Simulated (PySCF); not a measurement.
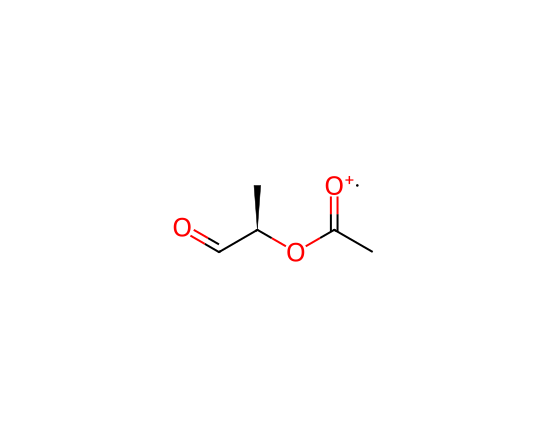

State: charge +1, doublet. The computed structure is the end point of a GFN2-xTB optimisation. No frequency run is at hand to confirm it as a minimum. Properties computed with UKS B3LYP, pcH-1 on C H O, non-relativistic (PySCF 2.14.0).

Computed properties:

The species is C5H8O3(+) (`CC(=[O+])O[C@H](C)C=O`).
- ⟨S²⟩ of the determinant: 0.757
- isotropic g value: 2.00539

Run time: the PySCF run behind this (16 atoms in its input) took 91 s of wall time on one thread of Arm Neoverse V1, with a peak memory of 1 GiB. The host was shared with other jobs.
